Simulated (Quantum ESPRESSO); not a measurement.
# Bands of ZrSe₂ along high-symmetry lines

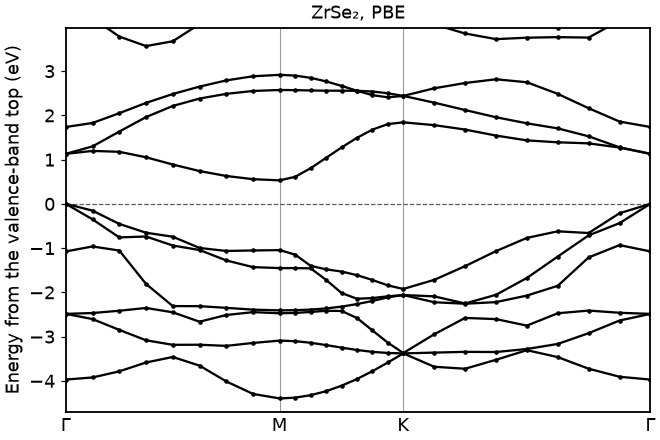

A single layer of ZrSe₂ with a hexagonal cell, 3.2 Å from its lowest to its highest nuclei, with a = 3.808 Å in the plane. These bands were taken from a PBE calculation by Quantum ESPRESSO (a plane-wave cutoff of 1415 eV). Dots are the computed points. Zero is the top of the valence band.

On the lines shown, the highest filled state is at Γ, the lowest empty one at M. The gap between them is 0.53 eV and indirect; the smallest vertical gap is 1.13 eV, at Γ. The top valence bands (6 of them) reach down to −4.4 eV. Gaps from PBE tend to fall short of measured ones, often by a third or more. Spin–orbit coupling isn't included.

```
point  highest filled (eV)  lowest empty (eV)  difference (eV)
    Γ                 0.00               1.13             1.13
    M                −1.05               0.53             1.58
    K                −1.92               1.84             3.77
```

Measured cost of this study's runs, whether or not they are used above (Quantum ESPRESSO's pw.x, PBE, ZrSe2, 3 atoms, cutoff 104 Ry), all on 8 MPI ranks of Intel Xeon 6975P-C (Granite Rapids), shared host:

| run | k-mesh | wall time |
| --- | --- | --- |
| SCF | 9×9×1 | 34 s |
| bands at fixed density | – | 16 s |

Each time is that of one step. Some steps read the files of earlier runs, which need not all be listed here.

[This study's Quantum ESPRESSO runs used version 7.5.]
